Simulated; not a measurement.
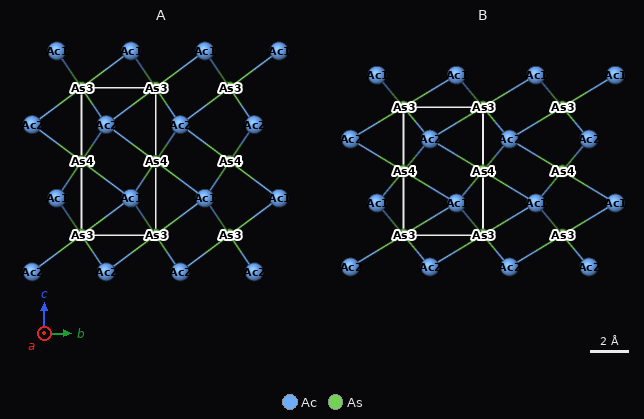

Two geometries of crystalline AcAs (built on the antiNiAs type) (coarse preliminary run), drawn at one scale. One is the start of a relaxation, the other its converged end. The picture is a ball-and-stick view of the cell of the calculation, repeated 1 × 2 × 1 with one cell outlined, seen along the a axis.

Level of theory: DFT PBE, scalar-relativistic, plane waves, PAW. (plane-wave cutoff 600 eV; k-point mesh 4 × 4 × 4; occupations gaussian; smearing width 0.05 eV; no spin polarisation; cell relaxed at fixed volume; force threshold 0.04 eV/Å; at most 40 steps)

Which of the two is the end point?

Answer. Structure A is the relaxed one. The atoms keep their places relative to the cell (all moves are under 0.005 Å). The drawn cell changes at constant volume: a = b 4.894 → 4.561 Å (−6.8 %), c 6.821 → 7.853 Å (+15.1 %). Some distances before and after: Ac1–As3 3.300 → 3.285 Å. Among the angles between lasting bonds that change: As3–Ac1–As4 62.2° → 73.4°, As3–Ac1–As3 95.7° → 87.9°, Ac1–As3–Ac1 95.7° → 87.9°. The space group stays P6_3/mmc (No. 194). Over 3 accepted moves (4 points after the start) the energy falls by 0.529 eV per cell of the calculation. All forces vanish by symmetry, so only the cell relaxes. The pressure goes from −4.17 to −3.57 GPa. At 1 point the geometry stayed and the basis and grid were re-selected for the new cell (energy shift of 0.5 meV per cell of the calculation at most each time). The run took roughly 110 core-seconds on a shared host.
